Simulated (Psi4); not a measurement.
# B2PLYP/def2-SVPD (core potential, density fitting for correlation) run of CH2ClI (SMILES ClCI)

What is the vertical singlet–triplet gap of CH2ClI at B2PLYP/def2-SVPD (core potential, density fitting for correlation)? 

The calculation is run with Psi4 1.11.

2 further runs of the same task are left out: 2 set aside as unsound or not needed.

## 1. The molecule

CH2ClI has 5 atoms, charge 0, and is taken as a singlet. SMILES: `ClCI`. The shape is that of a PBE0-D4/def2-TZVP optimisation.

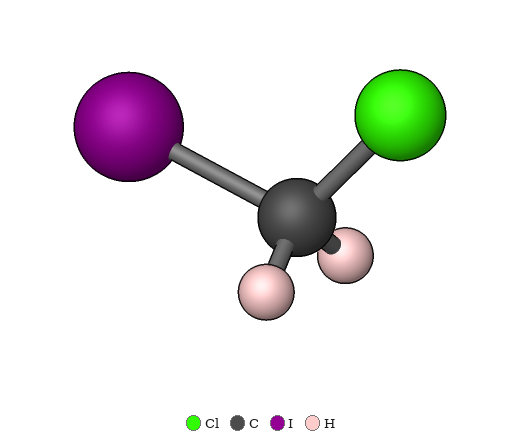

Viewed from a chosen angle; chlorine green, carbon dark grey, iodine purple, hydrogen pink.

## 2. A single-point energy at B2PLYP/def2-SVPD (core potential, density fitting for correlation)

File job.dat:

```
memory 2.2 GB

molecule {
  0 1
  Cl    -1.482060     0.193760     0.868050
  C     -0.060630     0.102140    -0.155090
  I      1.553870    -1.000400     0.702870
  H      0.310770     1.105040    -0.335830
  H     -0.321930    -0.400540    -1.080000
  symmetry c1
}

set basis def2-SVPD
set puream true
set e_convergence 1e-09
set d_convergence 1e-08
set scf_type pk
set dft_radial_points 99
set dft_spherical_points 590
set num_frozen_docc 10

energy("b2plyp")
print_variables()
```

Run with:

```console
$ psi4 -n 1 job.dat job.out
```

job.out:

```text
[...]
    !!!  WARNING: ECP capability is in beta. Please check occupations closely.  !!!
[...]
  Running in c1 symmetry.
[...]
  Nuclear repulsion =  160.591348916406702
[...]
  Multiplicity = 1
[...]
  Nalpha       = 25
  Nbeta        = 25
[...]
    Number of basis functions: 98
[...]
   @RKS iter   1:  -795.99231064112041   -1.89225e+00   8.40612e-03 DIIS/ADIIS
[...]
   @RKS iter  12:  -796.42497721441362   -6.02540e-12   2.94530e-09 DIIS
[...]
    Orbital Energies [Eh]
    ---------------------
    Doubly Occupied:
       1A   -102.909535     2A    -10.740375     3A     -9.939338
       4A     -7.586234     5A     -7.578820     6A     -7.578576
       7A     -7.226065     8A     -5.182853     9A     -5.168374
      10A     -5.168097    11A     -2.084864    12A     -2.079666
      13A     -2.079410    14A     -2.066235    15A     -2.066232
      16A     -1.003546    17A     -0.835464    18A     -0.730601
      19A     -0.566379    20A     -0.518696    21A     -0.468012
      22A     -0.381928    23A     -0.366943    24A     -0.317213
      25A     -0.316490
[...]
  @RKS Final Energy:  -796.42497721441362
   => Energetics <=
    Nuclear Repulsion Energy =            160.5913489164067016
    One-Electron Energy =               -1524.8822636663123831
    Two-Electron Energy =                 594.9484904526510718
    DFT Exchange-Correlation Energy =     -27.0825529171591164
    Empirical Dispersion Energy =           0.0000000000000000
    VV10 Nonlocal Energy =                  0.0000000000000000
    Total Energy =                       -796.4249772144136159
[...]
 Multipole Moments:
 ------------------------------------------------------------------------------------
     Multipole            Electronic (a.u.)      Nuclear  (a.u.)        Total (a.u.)
 ------------------------------------------------------------------------------------
 L = 1.  Multiply by 2.5417464519 to convert [e a0] to [Debye]
 Dipole X            :         52.7169912          -52.6038008            0.1131904
 Dipole Y            :        -24.7620436           24.9717911            0.2097475
 Dipole Z            :          5.2774385           -5.7980281           -0.5205896
 Magnitude           :                                                    0.5725553
[...]
```

Run time: 15 s. Hardware: 1 thread of AMD EPYC 7R43 (Zen 3), shared host; peak memory 1.1 GiB.

## 3. The triplet

File job.inp:

```
memory 2200 mb

molecule {
  0 3
  Cl
  C 1 R2
  I 2 R3 1 A3
  H 2 R4 1 A4 3 D4
  H 2 R5 4 A5 1 D5

  R2 = 1.75376
  R3 = 2.135018
  A3 = 113.91884
  R4 = 1.084626
  A4 = 109.05317
  D4 = -118.92271
  R5 = 1.084631
  A5 = 111.64966
  D5 = 120.57452
  units angstrom
  symmetry c1
  no_reorient
  no_com
}

set {
  basis def2-SVPD
  reference uks
  puream true
  e_convergence 1e-09
  d_convergence 1e-08
  scf_type pk
  dft_radial_points 99
  dft_spherical_points 590
  num_frozen_docc 10
  maxiter 100
}

e, wfn = energy("b2plyp", return_wfn=True)
print_variables()
```

Run with:

```console
$ psi4 -i job.inp -o job.out -n 1
```

job.out:

```text
[...]
    !!!  WARNING: ECP capability is in beta. Please check occupations closely.  !!!
[...]
  Running in c1 symmetry.
[...]
  Nuclear repulsion =  160.591316158324588
[...]
  Multiplicity = 3
[...]
  Nalpha       = 26
  Nbeta        = 24
[...]
    Number of basis functions: 98
[...]
   @UKS iter   1:  -795.43642029323269   -1.39409e+00   1.08830e-02 ADIIS/DIIS
[...]
   @UKS iter  17:  -796.27109643788231   -4.77485e-12   6.08098e-09 DIIS
[...]
   @S^2 Observed:                2.009008230E+00
[...]
    Orbital Energies [Eh]
    ---------------------
    Alpha Occupied:
       1A   -102.885384     2A    -10.676004     3A     -9.915054
       4A     -7.561611     5A     -7.554925     6A     -7.554691
       7A     -7.276648     8A     -5.236362     9A     -5.220972
      10A     -5.213019    11A     -2.137023    12A     -2.133437
      13A     -2.126945    14A     -2.115170    15A     -2.114780
      16A     -0.985380    17A     -0.868821    18A     -0.745388
      19A     -0.550040    20A     -0.506554    21A     -0.483466
      22A     -0.404698    23A     -0.370307    24A     -0.359508
      25A     -0.350754    26A     -0.170018
    Alpha Virtual:
[...]
  @UKS Final Energy:  -796.27109643788231
   => Energetics <=
    Nuclear Repulsion Energy =            160.5913161583245881
    One-Electron Energy =               -1524.3479814170023019
    Two-Electron Energy =                 594.5806053152766708
    DFT Exchange-Correlation Energy =     -27.0950364944813238
    Empirical Dispersion Energy =           0.0000000000000000
    VV10 Nonlocal Energy =                  0.0000000000000000
    Total Energy =                       -796.2710964378823064
[...]
 Multipole Moments:
 ------------------------------------------------------------------------------------
     Multipole            Electronic (a.u.)      Nuclear  (a.u.)        Total (a.u.)
 ------------------------------------------------------------------------------------
 L = 1.  Multiply by 2.5417464519 to convert [e a0] to [Debye]
 Dipole X            :         -0.0000121            0.0000117           -0.0000004
 Dipole Y            :        -42.1288131           42.1834846            0.0546716
 Dipole Z            :         41.2639436          -40.5576422            0.7063015
 Magnitude           :                                                    0.7084143
[...]
```

It took 31 s on 1 thread of AMD EPYC 7R43 (Zen 3), shared host; peak memory 1.1 GiB.

## 4. Results

Level: B2PLYP/def2-SVPD (core potential, density fitting for correlation), 10 core orbitals frozen.

| quantity | value |
| --- | --- |
| singlet: total energy | -796.56665 Eh |
| singlet: HOMO energy (SCF part's orbitals) | -8.61 eV |
| singlet: LUMO energy (SCF part's orbitals) | -0.35 eV |
| singlet: HOMO–LUMO gap (SCF part's orbitals) | 8.26 eV |
| triplet: total energy | -796.40730 Eh |
| triplet: HOMO energy (SCF part's orbitals) (highest over α and β) | -4.63 eV |
| triplet: LUMO energy (SCF part's orbitals) (lowest over α and β) | -4.59 eV |
| triplet: ⟨S²⟩ | 2.009 |
| vertical energy of the triplet above the singlet | 4.336 eV |

At this shape the triplet lies 4.34 eV (100 kcal/mol) above the singlet.
